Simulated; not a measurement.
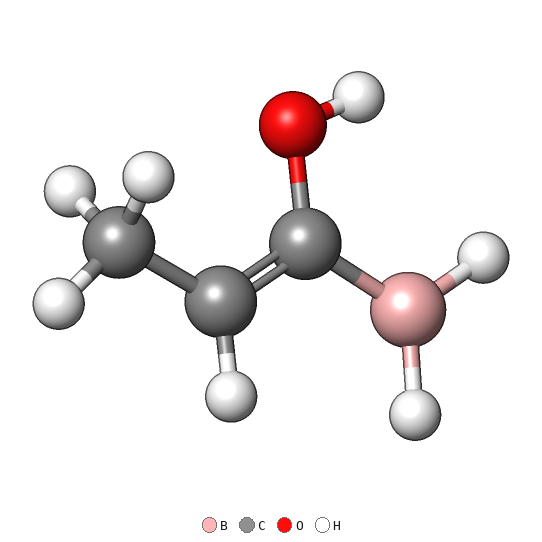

Simulated data, not a measurement (program: the program).

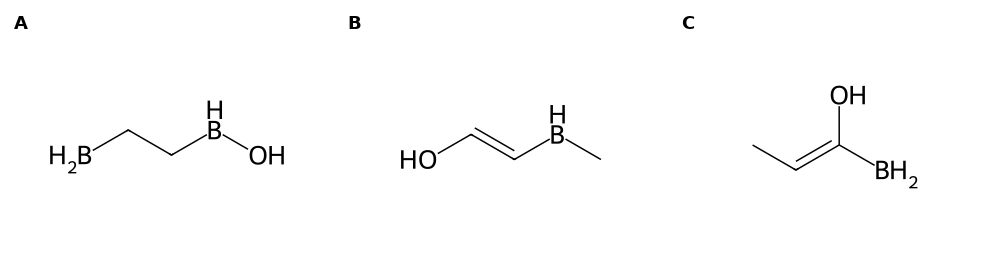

> The first picture shows one of the molecules drawn in the second. Which?

C, `B/C(O)=C/C`.

Time and hardware: 3 timed runs behind this took 8.5 to 24 s of wall time each, on 4 threads of various Arm Neoverse and Intel Xeon processors. Shared hosts; development build.
